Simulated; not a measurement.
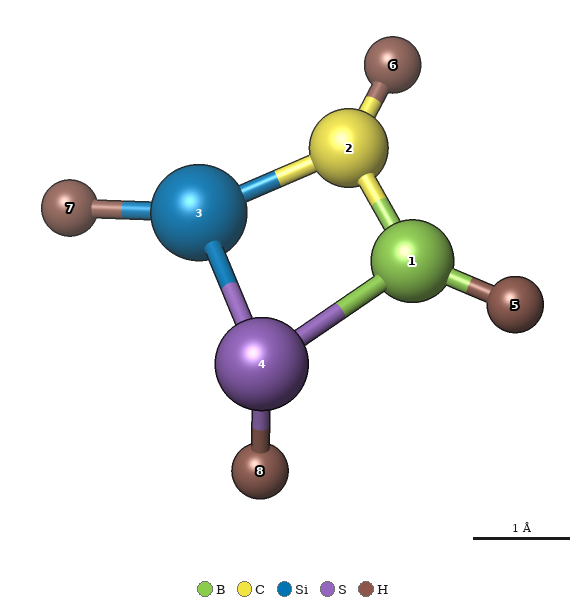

**Figure 1.** The input geometry (ball-and-stick view, seen at a tilt; atoms are numbered from 1 in the order of the input).

**CH₄BSSi (charge +1): molecular dynamics (part 1 of 5)**

CH₄BSSi, charge +1, SMILES B1C=[SiH][SH+]1, computed with RHF/6-31G*.

It belongs to a series of runs on one base structure; here: dynamics from the start. Figures and captions count atoms from 1; the log counts them from 0 in places.

**Input file**
```yaml
crystal:
  periodic: [false, false, false]
  atoms:
    - { symbol: B, position_ang: [-0.91, 0.58371, -0.383007] }
    - { symbol: C, position_ang: [0.334014, 1.160508, 0.204762] }
    - { symbol: Si, position_ang: [1.160698, -0.321692, 0.33808] }
    - { symbol: S, position_ang: [-0.316807, -1.276771, -0.956164] }
    - { symbol: H, position_ang: [-2.034707, 0.865674, -0.559577] }
    - { symbol: H, position_ang: [0.498066, 2.157423, 0.564186] }
    - { symbol: H, position_ang: [2.254223, -1.059035, 0.952653] }
    - { symbol: H, position_ang: [-0.985486, -2.109828, -0.160933] }
total_charge: 1
basis:
  gaussian: { orbitals: "6-31G*" }
hamiltonian:
  xc: hf
md:
  timestep: 1.0
  n_steps: 500
  ensemble: nvt_nose_hoover
  temperature: 1000.0
  initial_velocities: maxwell_boltzmann
  seed: 617449
  nose_hoover: { tau: 300.0, chain_length: 1 }
scf:
  lower_state_search: "off"
```

Machine: 1 thread of Arm Neoverse V2, 24 GiB of memory available, shared host.

Run as:
```bash
dft run input.yaml --threads 1 --pin off --max-ram 2048MiB --backend cpu --events-out ev --progress --plain --runs-dir out
```

**Log**
```
Engine: dft, aarch64-unknown-linux-gnu
Functional definition: HF
  exchange = exact_x
  correlation = 0
these checks for a lower state are left out or cut short: stability, starts, cluster_reference, orbital_swaps, neighbouring_geometries, increment
816 factors; integrals over basis functions are off by at most 4.5e-4 eV
mean field evaluation 1: about -20431.3306 eV, gradient 4.0e1 eV
mean field evaluation 2: about -20431.4160 eV, gradient 4.0e1 eV
mean field evaluation 4: about -20435.9993 eV, gradient 3.5e0 eV
mean field evaluation 8: about -20436.0724 eV, gradient 1.2e-1 eV
mean field -20436.07262771 eV, -751.0118170009 hartree, gradient 5.8e-6 eV, S^2 0.000000; 0 other end points of the search recorded, 0 dependent functions left out
the calculation of the forces begins
reference -20436.07262771 eV, -751.0118170009 hartree; 22, 22 occupied and 54, 54 virtual orbitals, 816 factors
md step     0: t =     0.00 fs  T =  1000.0 K  F+E_penalty+E_count = -20436.07262771 eV  E_kin = 0.775560 eV  conserved = -20435.29706772 eV  (21 SCF iters)
these checks for a lower state are left out or cut short: stability, starts, cluster_reference, orbital_swaps, neighbouring_geometries, increment
816 factors; integrals over basis functions are off by at most 4.8e-4 eV
mean field evaluation 16: about -20436.0201 eV, gradient 4.2e-4 eV
mean field -20436.02009049 eV, -751.0098862935 hartree, gradient 8.5e-6 eV, S^2 0.000000; 0 other end points of the search recorded, 0 dependent functions left out
the calculation of the forces begins
reference -20436.02009049 eV, -751.0098862935 hartree; 22, 22 occupied and 54, 54 virtual orbitals, 816 factors
md step     1: t =     1.00 fs  T =   936.7 K  F+E_penalty+E_count = -20436.02009049 eV  E_kin = 0.726497 eV  conserved = -20435.29359395 eV  (22 SCF iters)
[... from here on the SCF iterations and repeated set-up lines of each step are left out, up to the last step ...]
md step     2: t =     2.00 fs  T =   796.0 K  F+E_penalty+E_count = -20435.90595111 eV  E_kin = 0.617311 eV  conserved = -20435.28864113 eV  (22 SCF iters)
md step     3: t =     3.00 fs  T =   667.8 K  F+E_penalty+E_count = -20435.80398771 eV  E_kin = 0.517956 eV  conserved = -20435.28603648 eV  (22 SCF iters)
md step     4: t =     4.00 fs  T =   602.3 K  F+E_penalty+E_count = -20435.75429048 eV  E_kin = 0.467156 eV  conserved = -20435.28714602 eV  (23 SCF iters)
md step     5: t =     5.00 fs  T =   580.8 K  F+E_penalty+E_count = -20435.74090548 eV  E_kin = 0.450418 eV  conserved = -20435.29050906 eV  (22 SCF iters)
md step     6: t =     6.00 fs  T =   541.4 K  F+E_penalty+E_count = -20435.71325114 eV  E_kin = 0.419905 eV  conserved = -20435.29338137 eV  (22 SCF iters)
md step     7: t =     7.00 fs  T =   436.4 K  F+E_penalty+E_count = -20435.63087365 eV  E_kin = 0.338421 eV  conserved = -20435.29250357 eV  (22 SCF iters)
md step     8: t =     8.00 fs  T =   293.0 K  F+E_penalty+E_count = -20435.51380619 eV  E_kin = 0.227267 eV  conserved = -20435.28660558 eV  (21 SCF iters)
md step     9: t =     9.00 fs  T =   217.6 K  F+E_penalty+E_count = -20435.45129971 eV  E_kin = 0.168767 eV  conserved = -20435.28261288 eV  (19 SCF iters)
md step    10: t =    10.00 fs  T =   273.5 K  F+E_penalty+E_count = -20435.49911653 eV  E_kin = 0.212135 eV  conserved = -20435.28707787 eV  (23 SCF iters)
md step    11: t =    11.00 fs  T =   389.6 K  F+E_penalty+E_count = -20435.59478288 eV  E_kin = 0.302153 eV  conserved = -20435.29275361 eV  (23 SCF iters)
md step    12: t =    12.00 fs  T =   462.6 K  F+E_penalty+E_count = -20435.65190578 eV  E_kin = 0.358767 eV  conserved = -20435.29330133 eV  (23 SCF iters)
md step    13: t =    13.00 fs  T =   470.1 K  F+E_penalty+E_count = -20435.65513331 eV  E_kin = 0.364568 eV  conserved = -20435.29077447 eV  (23 SCF iters)
md step    14: t =    14.00 fs  T =   454.5 K  F+E_penalty+E_count = -20435.64037753 eV  E_kin = 0.352493 eV  conserved = -20435.28814409 eV  (23 SCF iters)
md step    15: t =    15.00 fs  T =   466.9 K  F+E_penalty+E_count = -20435.64872813 eV  E_kin = 0.362123 eV  conserved = -20435.28691864 eV  (23 SCF iters)
md step    16: t =    16.00 fs  T =   529.7 K  F+E_penalty+E_count = -20435.69866550 eV  E_kin = 0.410848 eV  conserved = -20435.28819463 eV  (23 SCF iters)
md step    17: t =    17.00 fs  T =   616.2 K  F+E_penalty+E_count = -20435.76934983 eV  E_kin = 0.477931 eV  conserved = -20435.29187440 eV  (22 SCF iters)
md step    18: t =    18.00 fs  T =   659.5 K  F+E_penalty+E_count = -20435.80600728 eV  E_kin = 0.511476 eV  conserved = -20435.29507782 eV  (22 SCF iters)
md step    19: t =    19.00 fs  T =   610.8 K  F+E_penalty+E_count = -20435.76637361 eV  E_kin = 0.473706 eV  conserved = -20435.29330791 eV  (24 SCF iters)
md step    20: t =    20.00 fs  T =   511.9 K  F+E_penalty+E_count = -20435.68339400 eV  E_kin = 0.397019 eV  conserved = -20435.28710274 eV  (24 SCF iters)
md step    21: t =    21.00 fs  T =   467.5 K  F+E_penalty+E_count = -20435.64732577 eV  E_kin = 0.362583 eV  conserved = -20435.28555033 eV  (22 SCF iters)
md step    22: t =    22.00 fs  T =   506.0 K  F+E_penalty+E_count = -20435.68174930 eV  E_kin = 0.392408 eV  conserved = -20435.29023321 eV  (22 SCF iters)
md step    23: t =    23.00 fs  T =   554.6 K  F+E_penalty+E_count = -20435.72182995 eV  E_kin = 0.430128 eV  conserved = -20435.29268940 eV  (22 SCF iters)
md step    24: t =    24.00 fs  T =   561.4 K  F+E_penalty+E_count = -20435.72563251 eV  E_kin = 0.435394 eV  conserved = -20435.29133099 eV  (22 SCF iters)
md step    25: t =    25.00 fs  T =   538.8 K  F+E_penalty+E_count = -20435.70636934 eV  E_kin = 0.417859 eV  conserved = -20435.28971121 eV  (22 SCF iters)
md step    26: t =    26.00 fs  T =   513.5 K  F+E_penalty+E_count = -20435.68633367 eV  E_kin = 0.398236 eV  conserved = -20435.28940602 eV  (23 SCF iters)
md step    27: t =    27.00 fs  T =   493.1 K  F+E_penalty+E_count = -20435.67079133 eV  E_kin = 0.382460 eV  conserved = -20435.28974628 eV  (23 SCF iters)
md step    28: t =    28.00 fs  T =   471.9 K  F+E_penalty+E_count = -20435.65460163 eV  E_kin = 0.365953 eV  conserved = -20435.29017051 eV  (22 SCF iters)
md step    29: t =    29.00 fs  T =   439.4 K  F+E_penalty+E_count = -20435.63019755 eV  E_kin = 0.340762 eV  conserved = -20435.29106289 eV  (22 SCF iters)
md step    30: t =    30.00 fs  T =   381.8 K  F+E_penalty+E_count = -20435.58586152 eV  E_kin = 0.296134 eV  conserved = -20435.29145352 eV  (22 SCF iters)
md step    31: t =    31.00 fs  T =   305.1 K  F+E_penalty+E_count = -20435.52329651 eV  E_kin = 0.236620 eV  conserved = -20435.28848885 eV  (22 SCF iters)
md step    32: t =    32.00 fs  T =   266.6 K  F+E_penalty+E_count = -20435.49003781 eV  E_kin = 0.206740 eV  conserved = -20435.28518446 eV  (23 SCF iters)
md step    33: t =    33.00 fs  T =   314.4 K  F+E_penalty+E_count = -20435.53009051 eV  E_kin = 0.243862 eV  conserved = -20435.28819511 eV  (23 SCF iters)
md step    34: t =    34.00 fs  T =   400.2 K  F+E_penalty+E_count = -20435.60079196 eV  E_kin = 0.310372 eV  conserved = -20435.29249008 eV  (23 SCF iters)
md step    35: t =    35.00 fs  T =   449.0 K  F+E_penalty+E_count = -20435.63779047 eV  E_kin = 0.348191 eV  conserved = -20435.29179578 eV  (22 SCF iters)
md step    36: t =    36.00 fs  T =   461.2 K  F+E_penalty+E_count = -20435.64400232 eV  E_kin = 0.357668 eV  conserved = -20435.28867005 eV  (23 SCF iters)
md step    37: t =    37.00 fs  T =   486.8 K  F+E_penalty+E_count = -20435.66211639 eV  E_kin = 0.377539 eV  conserved = -20435.28706328 eV  (23 SCF iters)
md step    38: t =    38.00 fs  T =   555.6 K  F+E_penalty+E_count = -20435.71627261 eV  E_kin = 0.430902 eV  conserved = -20435.28802647 eV  (23 SCF iters)
md step    39: t =    39.00 fs  T =   650.7 K  F+E_penalty+E_count = -20435.79244633 eV  E_kin = 0.504643 eV  conserved = -20435.29065906 eV  (23 SCF iters)
md step    40: t =    40.00 fs  T =   722.2 K  F+E_penalty+E_count = -20435.85058502 eV  E_kin = 0.560123 eV  conserved = -20435.29355109 eV  (22 SCF iters)
md step    41: t =    41.00 fs  T =   717.4 K  F+E_penalty+E_count = -20435.84789288 eV  E_kin = 0.556374 eV  conserved = -20435.29485500 eV  (22 SCF iters)
md step    42: t =    42.00 fs  T =   620.6 K  F+E_penalty+E_count = -20435.76989481 eV  E_kin = 0.481348 eV  conserved = -20435.29211649 eV  (22 SCF iters)
md step    43: t =    43.00 fs  T =   491.8 K  F+E_penalty+E_count = -20435.66398399 eV  E_kin = 0.381387 eV  conserved = -20435.28636362 eV  (23 SCF iters)
md step    44: t =    44.00 fs  T =   428.4 K  F+E_penalty+E_count = -20435.61404692 eV  E_kin = 0.332266 eV  conserved = -20435.28571527 eV  (23 SCF iters)
md step    45: t =    45.00 fs  T =   440.9 K  F+E_penalty+E_count = -20435.62912979 eV  E_kin = 0.341971 eV  conserved = -20435.29125565 eV  (23 SCF iters)
md step    46: t =    46.00 fs  T =   442.0 K  F+E_penalty+E_count = -20435.63200244 eV  E_kin = 0.342806 eV  conserved = -20435.29346245 eV  (22 SCF iters)
md step    47: t =    47.00 fs  T =   385.1 K  F+E_penalty+E_count = -20435.58489016 eV  E_kin = 0.298633 eV  conserved = -20435.29068608 eV  (22 SCF iters)
md step    48: t =    48.00 fs  T =   308.7 K  F+E_penalty+E_count = -20435.52245582 eV  E_kin = 0.239391 eV  conserved = -20435.28763357 eV  (23 SCF iters)
md step    49: t =    49.00 fs  T =   268.4 K  F+E_penalty+E_count = -20435.48988039 eV  E_kin = 0.208129 eV  conserved = -20435.28643935 eV  (23 SCF iters)
md step    50: t =    50.00 fs  T =   289.2 K  F+E_penalty+E_count = -20435.50646280 eV  E_kin = 0.224319 eV  conserved = -20435.28695119 eV  (23 SCF iters)
md step    51: t =    51.00 fs  T =   360.2 K  F+E_penalty+E_count = -20435.56360041 eV  E_kin = 0.279377 eV  conserved = -20435.28917420 eV  (22 SCF iters)
md step    52: t =    52.00 fs  T =   436.1 K  F+E_penalty+E_count = -20435.62577789 eV  E_kin = 0.338187 eV  conserved = -20435.29272167 eV  (22 SCF iters)
md step    53: t =    53.00 fs  T =   453.5 K  F+E_penalty+E_count = -20435.64105177 eV  E_kin = 0.351703 eV  conserved = -20435.29468439 eV  (22 SCF iters)
md step    54: t =    54.00 fs  T =   389.4 K  F+E_penalty+E_count = -20435.58734685 eV  E_kin = 0.301979 eV  conserved = -20435.29090210 eV  (22 SCF iters)
md step    55: t =    55.00 fs  T =   317.3 K  F+E_penalty+E_count = -20435.52513128 eV  E_kin = 0.246091 eV  conserved = -20435.28474426 eV  (23 SCF iters)
md step    56: t =    56.00 fs  T =   336.2 K  F+E_penalty+E_count = -20435.54077935 eV  E_kin = 0.260743 eV  conserved = -20435.28590143 eV  (23 SCF iters)
md step    57: t =    57.00 fs  T =   430.1 K  F+E_penalty+E_count = -20435.61914586 eV  E_kin = 0.333539 eV  conserved = -20435.29166512 eV  (22 SCF iters)
md step    58: t =    58.00 fs  T =   501.8 K  F+E_penalty+E_count = -20435.67649997 eV  E_kin = 0.389202 eV  conserved = -20435.29359573 eV  (22 SCF iters)
md step    59: t =    59.00 fs  T =   506.3 K  F+E_penalty+E_count = -20435.67761786 eV  E_kin = 0.392682 eV  conserved = -20435.29149734 eV  (22 SCF iters)
md step    60: t =    60.00 fs  T =   474.4 K  F+E_penalty+E_count = -20435.64966466 eV  E_kin = 0.367953 eV  conserved = -20435.28853363 eV  (23 SCF iters)
md step    61: t =    61.00 fs  T =   461.6 K  F+E_penalty+E_count = -20435.63759587 eV  E_kin = 0.357968 eV  conserved = -20435.28670266 eV  (23 SCF iters)
md step    62: t =    62.00 fs  T =   503.4 K  F+E_penalty+E_count = -20435.67012476 eV  E_kin = 0.390409 eV  conserved = -20435.28705537 eV  (23 SCF iters)
md step    63: t =    63.00 fs  T =   592.1 K  F+E_penalty+E_count = -20435.74148601 eV  E_kin = 0.459200 eV  conserved = -20435.28993139 eV  (23 SCF iters)
md step    64: t =    64.00 fs  T =   673.0 K  F+E_penalty+E_count = -20435.80783798 eV  E_kin = 0.521977 eV  conserved = -20435.29386351 eV  (23 SCF iters)
md step    65: t =    65.00 fs  T =   679.9 K  F+E_penalty+E_count = -20435.81365553 eV  E_kin = 0.527339 eV  conserved = -20435.29470487 eV  (23 SCF iters)
md step    66: t =    66.00 fs  T =   607.5 K  F+E_penalty+E_count = -20435.75268024 eV  E_kin = 0.471151 eV  conserved = -20435.29028886 eV  (23 SCF iters)
md step    67: t =    67.00 fs  T =   530.1 K  F+E_penalty+E_count = -20435.68946447 eV  E_kin = 0.411116 eV  conserved = -20435.28743981 eV  (23 SCF iters)
md step    68: t =    68.00 fs  T =   495.8 K  F+E_penalty+E_count = -20435.66509564 eV  E_kin = 0.384487 eV  conserved = -20435.29000315 eV  (25 SCF iters)
md step    69: t =    69.00 fs  T =   471.7 K  F+E_penalty+E_count = -20435.64724639 eV  E_kin = 0.365797 eV  conserved = -20435.29113358 eV  (26 SCF iters)
md step    70: t =    70.00 fs  T =   433.3 K  F+E_penalty+E_count = -20435.61545701 eV  E_kin = 0.336016 eV  conserved = -20435.28940115 eV  (25 SCF iters)
md step    71: t =    71.00 fs  T =   402.3 K  F+E_penalty+E_count = -20435.58974765 eV  E_kin = 0.312005 eV  conserved = -20435.28796085 eV  (25 SCF iters)
md step    72: t =    72.00 fs  T =   405.3 K  F+E_penalty+E_count = -20435.59134400 eV  E_kin = 0.314301 eV  conserved = -20435.28751525 eV  (25 SCF iters)
md step    73: t =    73.00 fs  T =   452.0 K  F+E_penalty+E_count = -20435.62760596 eV  E_kin = 0.350533 eV  conserved = -20435.28781924 eV  (25 SCF iters)
md step    74: t =    74.00 fs  T =   534.6 K  F+E_penalty+E_count = -20435.69280552 eV  E_kin = 0.414616 eV  conserved = -20435.28925549 eV  (25 SCF iters)
md step    75: t =    75.00 fs  T =   622.6 K  F+E_penalty+E_count = -20435.76332899 eV  E_kin = 0.482876 eV  conserved = -20435.29189977 eV  (24 SCF iters)
md step    76: t =    76.00 fs  T =   667.9 K  F+E_penalty+E_count = -20435.79986236 eV  E_kin = 0.517999 eV  conserved = -20435.29373774 eV  (24 SCF iters)
md step    77: t =    77.00 fs  T =   646.7 K  F+E_penalty+E_count = -20435.78041869 eV  E_kin = 0.501549 eV  conserved = -20435.29118413 eV  (22 SCF iters)
md step    78: t =    78.00 fs  T =   609.1 K  F+E_penalty+E_count = -20435.74627837 eV  E_kin = 0.472414 eV  conserved = -20435.28660223 eV  (22 SCF iters)
md step    79: t =    79.00 fs  T =   625.8 K  F+E_penalty+E_count = -20435.76031898 eV  E_kin = 0.485319 eV  conserved = -20435.28815899 eV  (23 SCF iters)
md step    80: t =    80.00 fs  T =   674.0 K  F+E_penalty+E_count = -20435.80172651 eV  E_kin = 0.522758 eV  conserved = -20435.29257415 eV  (22 SCF iters)
md step    81: t =    81.00 fs  T =   682.6 K  F+E_penalty+E_count = -20435.80743085 eV  E_kin = 0.529375 eV  conserved = -20435.29213285 eV  (22 SCF iters)
md step    82: t =    82.00 fs  T =   648.5 K  F+E_penalty+E_count = -20435.77707726 eV  E_kin = 0.502924 eV  conserved = -20435.28869547 eV  (22 SCF iters)
md step    83: t =    83.00 fs  T =   625.7 K  F+E_penalty+E_count = -20435.75699912 eV  E_kin = 0.485291 eV  conserved = -20435.28669903 eV  (22 SCF iters)
md step    84: t =    84.00 fs  T =   652.6 K  F+E_penalty+E_count = -20435.77772865 eV  E_kin = 0.506161 eV  conserved = -20435.28701440 eV  (23 SCF iters)
md step    85: t =    85.00 fs  T =   726.4 K  F+E_penalty+E_count = -20435.83607758 eV  E_kin = 0.563386 eV  conserved = -20435.28863314 eV  (23 SCF iters)
md step    86: t =    86.00 fs  T =   814.9 K  F+E_penalty+E_count = -20435.90667966 eV  E_kin = 0.631968 eV  conserved = -20435.29120938 eV  (23 SCF iters)
md step    87: t =    87.00 fs  T =   867.7 K  F+E_penalty+E_count = -20435.94974709 eV  E_kin = 0.672936 eV  conserved = -20435.29391888 eV  (22 SCF iters)
md step    88: t =    88.00 fs  T =   842.4 K  F+E_penalty+E_count = -20435.92901560 eV  E_kin = 0.653361 eV  conserved = -20435.29338579 eV  (24 SCF iters)
md step    89: t =    89.00 fs  T =   762.3 K  F+E_penalty+E_count = -20435.86078403 eV  E_kin = 0.591198 eV  conserved = -20435.28790300 eV  (24 SCF iters)
md step    90: t =    90.00 fs  T =   722.4 K  F+E_penalty+E_count = -20435.82653918 eV  E_kin = 0.560231 eV  conserved = -20435.28517095 eV  (25 SCF iters)
md step    91: t =    91.00 fs  T =   764.9 K  F+E_penalty+E_count = -20435.86396501 eV  E_kin = 0.593206 eV  conserved = -20435.29017181 eV  (26 SCF iters)
md step    92: t =    92.00 fs  T =   811.5 K  F+E_penalty+E_count = -20435.90372605 eV  E_kin = 0.629395 eV  conserved = -20435.29432968 eV  (25 SCF iters)
md step    93: t =    93.00 fs  T =   786.0 K  F+E_penalty+E_count = -20435.88165486 eV  E_kin = 0.609567 eV  conserved = -20435.29268339 eV  (25 SCF iters)
md step    94: t =    94.00 fs  T =   710.1 K  F+E_penalty+E_count = -20435.81747175 eV  E_kin = 0.550700 eV  conserved = -20435.28792884 eV  (26 SCF iters)
md step    95: t =    95.00 fs  T =   669.9 K  F+E_penalty+E_count = -20435.78202041 eV  E_kin = 0.519571 eV  conserved = -20435.28412735 eV  (25 SCF iters)
md step    96: t =    96.00 fs  T =   735.8 K  F+E_penalty+E_count = -20435.83294605 eV  E_kin = 0.570689 eV  conserved = -20435.28447003 eV  (25 SCF iters)
md step    97: t =    97.00 fs  T =   900.7 K  F+E_penalty+E_count = -20435.96482306 eV  E_kin = 0.698564 eV  conserved = -20435.28909897 eV  (24 SCF iters)
md step    98: t =    98.00 fs  T =  1077.9 K  F+E_penalty+E_count = -20436.10712281 eV  E_kin = 0.835940 eV  conserved = -20435.29478109 eV  (25 SCF iters)
md step    99: t =    99.00 fs  T =  1162.6 K  F+E_penalty+E_count = -20436.17425516 eV  E_kin = 0.901637 eV  conserved = -20435.29707489 eV  (25 SCF iters)
md step   100: t =   100.00 fs  T =  1119.7 K  F+E_penalty+E_count = -20436.13576605 eV  E_kin = 0.868431 eV  conserved = -20435.29266244 eV  (25 SCF iters)
md step   101: t =   101.00 fs  T =  1031.9 K  F+E_penalty+E_count = -20436.05992819 eV  E_kin = 0.800337 eV  conserved = -20435.28573820 eV  (25 SCF iters)
md step   102: t =   102.00 fs  T =  1012.6 K  F+E_penalty+E_count = -20436.04467735 eV  E_kin = 0.785328 eV  conserved = -20435.28627377 eV  (25 SCF iters)
md step   103: t =   103.00 fs  T =  1059.3 K  F+E_penalty+E_count = -20436.08528825 eV  E_kin = 0.821572 eV  conserved = -20435.29142870 eV  (26 SCF iters)
md step   104: t =   104.00 fs  T =  1089.1 K  F+E_penalty+E_count = -20436.10868470 eV  E_kin = 0.844641 eV  conserved = -20435.29257147 eV  (26 SCF iters)
md step   105: t =   105.00 fs  T =  1070.8 K  F+E_penalty+E_count = -20436.09142926 eV  E_kin = 0.830453 eV  conserved = -20435.29032261 eV  (26 SCF iters)
md step   106: t =   106.00 fs  T =  1037.5 K  F+E_penalty+E_count = -20436.06269880 eV  E_kin = 0.804657 eV  conserved = -20435.28818604 eV  (26 SCF iters)
md step   107: t =   107.00 fs  T =  1030.9 K  F+E_penalty+E_count = -20436.05561023 eV  E_kin = 0.799500 eV  conserved = -20435.28703622 eV  (26 SCF iters)
md step   108: t =   108.00 fs  T =  1075.3 K  F+E_penalty+E_count = -20436.08911489 eV  E_kin = 0.833975 eV  conserved = -20435.28686237 eV  (26 SCF iters)
md step   109: t =   109.00 fs  T =  1170.9 K  F+E_penalty+E_count = -20436.16435414 eV  E_kin = 0.908103 eV  conserved = -20435.28881963 eV  (25 SCF iters)
md step   110: t =   110.00 fs  T =  1277.2 K  F+E_penalty+E_count = -20436.24993736 eV  E_kin = 0.990514 eV  conserved = -20435.29291198 eV  (25 SCF iters)
md step   111: t =   111.00 fs  T =  1325.0 K  F+E_penalty+E_count = -20436.28793582 eV  E_kin = 1.027649 eV  conserved = -20435.29474646 eV  (25 SCF iters)
md step   112: t =   112.00 fs  T =  1291.9 K  F+E_penalty+E_count = -20436.25728548 eV  E_kin = 1.001974 eV  conserved = -20435.29074015 eV  (25 SCF iters)
md step   113: t =   113.00 fs  T =  1242.2 K  F+E_penalty+E_count = -20436.21460525 eV  E_kin = 0.963409 eV  conserved = -20435.28755835 eV  (25 SCF iters)
md step   114: t =   114.00 fs  T =  1224.1 K  F+E_penalty+E_count = -20436.20260453 eV  E_kin = 0.949353 eV  conserved = -20435.29051566 eV  (24 SCF iters)
md step   115: t =   115.00 fs  T =  1197.8 K  F+E_penalty+E_count = -20436.18304411 eV  E_kin = 0.928973 eV  conserved = -20435.29221709 eV  (24 SCF iters)
md step   116: t =   116.00 fs  T =  1133.0 K  F+E_penalty+E_count = -20436.12918933 eV  E_kin = 0.878684 eV  conserved = -20435.28949546 eV  (24 SCF iters)
md step   117: t =   117.00 fs  T =  1069.1 K  F+E_penalty+E_count = -20436.07581551 eV  E_kin = 0.829139 eV  conserved = -20435.28646159 eV  (24 SCF iters)
```

Timing: the run behind this (8 atoms in its input) took 8.7 min of wall time on one thread of Arm Neoverse V2. The machine was shared, so the time is rough. The program was a development build.
